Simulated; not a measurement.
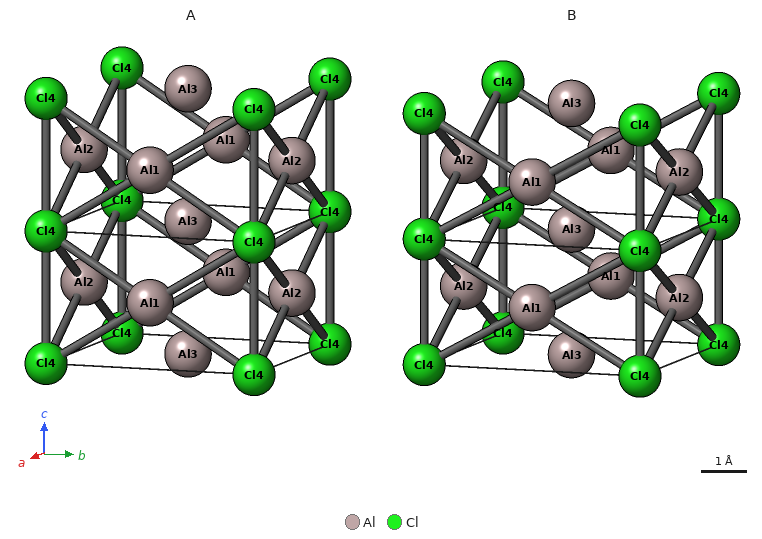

Two geometries of a crystal of Al$_{3}$Cl (a generated structure, set up in P4/mmm) (coarse preliminary run), drawn at one scale. One is the start of a relaxation, the other its converged end. The picture is a ball-and-stick view of the cell of the calculation, repeated 1 × 1 × 2 with one cell outlined, seen slightly off an axis.

All numbers below come from an electronic-structure code, DFT PBE, scalar-relativistic, plane waves, PAW. Set-up: plane-wave cutoff 420 eV; k-point mesh 4 × 4 × 6; occupations gaussian; smearing width 0.1 eV; no spin polarisation; cell and atoms relaxed; force threshold 0.04 eV/Å; at most 70 steps.

Which of the two is the end point?

Answer. Structure A is the relaxed one. The atoms keep their places relative to the cell (all moves are under 0.005 Å). The volume changes by −1.9 %, with a = b 5.164 → 4.977 Å (−3.6 %), c 2.855 → 3.014 Å (+5.6 %). Some distances before and after: Cl4–Cl4 2.855 → 3.014 Å, Al1–Cl4 2.950 → 2.909 Å. The space group stays P4/mmm (No. 123). After 2 accepted moves (3 points after the start) the energy has fallen by 37.7 meV per atom. All forces vanish by symmetry, so only the cell relaxes. The pressure goes from −0.08 to 0.15 GPa. The SCF was repeated once at an unchanged geometry on a basis and grid sized afresh for the cell, which shifted the energy by 0.1 meV per atom at most. The run took 5.2 s on 1 thread of Arm Neoverse V2, on a shared host, peak memory 0.32 GiB.
